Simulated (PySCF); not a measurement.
# Br4H6HfP2 (SMILES [PH3]->[Hf](<-[PH3])([Br])([Br])([Br])[Br]): what the fields show

```xyz
13

Hf   -1.0400    0.1186   -0.7738
P    -0.7243   -0.6617    1.9198
H    -1.3695    0.1140    2.9141
H     0.5940   -0.6260    2.4439
H    -1.0902   -1.9650    2.3396
Br   -1.0247    0.9573   -3.1417
P     1.7564    0.4976   -1.1222
H     2.6742    0.0245   -0.1475
H     2.2604    1.8149   -1.2671
H     2.3394   -0.1066   -2.2637
Br   -3.4852   -0.2504   -0.3566
Br   -0.6702    2.3243    0.4808
Br   -0.1899   -2.2938   -1.0036
```

Geometry: PBE0-D3(BJ)/def2-SVP; core potentials replace the inner electrons of Hf.

Theory: B3LYP/def2-SVPD, SCF density, gas phase, scalar-relativistic core potentials on the heavy atoms (PySCF).

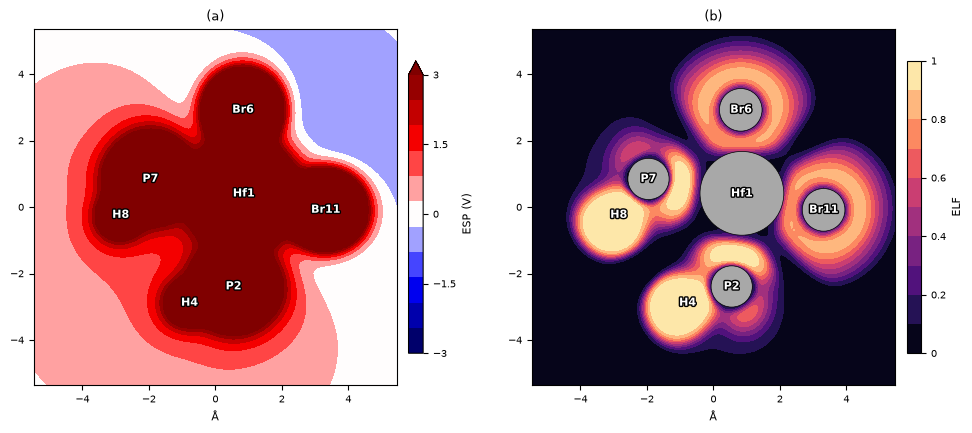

Figure 1. (a) molecular electrostatic potential; (b) ELF on the plane of atoms Br6, Hf1 and P7. Grey discs cover the atomic cores in the ELF map.

**Describe what can be read from this map.**

Atoms in the plane: Hf, P, H and Br. Hf–Br (2.51 Å): the ELF peaks at about 0.80 in the valence shell of Br, 1.0 Å from its nucleus, and is about 0.45 at the midpoint. Hf–P (2.82 Å): the ELF peaks at about 1 in the valence shell of P, 1.0 Å from its nucleus, and is about 0.50 at the midpoint. P–H (1.42 Å): the ELF climbs to about 1 towards the hydrogen, as it does in any bond to H. In this plane, outside the dense part of the molecule, the potential is most negative (−0.6 V) near Br6.

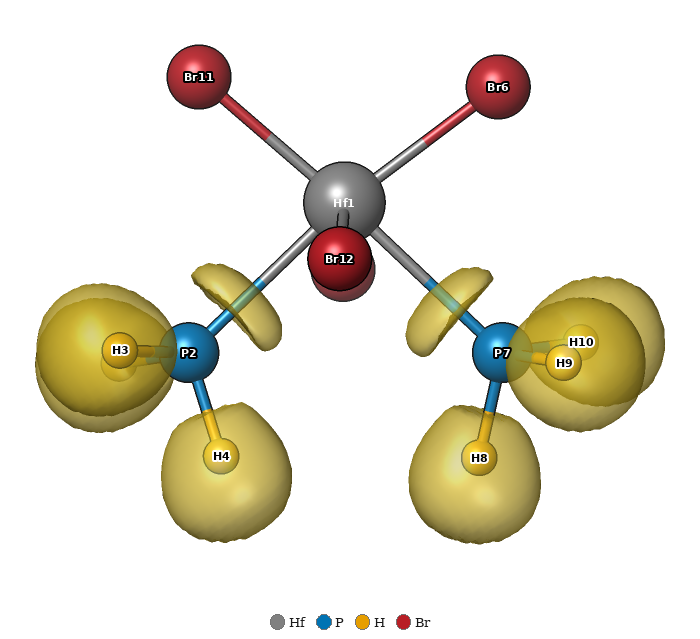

Figure 2. Isosurface of the ELF at 0.9 (yellow), seen at a tilt. Core shells and regions of very low density are left out.

**Where are the electrons localised?**

The surface consists of six regions around hydrogen nuclei and two lobes of the valence shell of P pointing towards Hf (polar bonds).

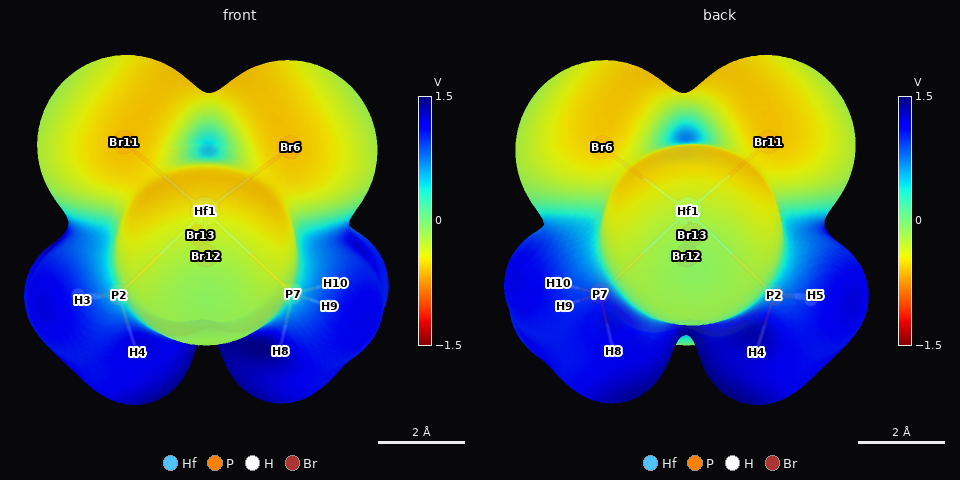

Figure 3. The molecular electrostatic potential painted on the density surface at 0.002 e/bohr³, seen from the front and from behind; the colour scale runs from red (negative) to blue (positive).

**Describe the electrostatic potential map.**

The most negative region (about −0.6 V, or −14 kcal/mol for a unit charge) lies over Br6, Br11, Br12 and Br13, the most positive (about +1.5 V, or +35 kcal/mol for a unit charge) over the H, Hf and P atoms.

Time and hardware: the TDDFT B3LYP/def2-SVPD run behind this (13 atoms in its input) took 23 min (wall time) on one thread of AMD EPYC, with a peak memory of 1.8 GiB. The host was shared with other jobs.
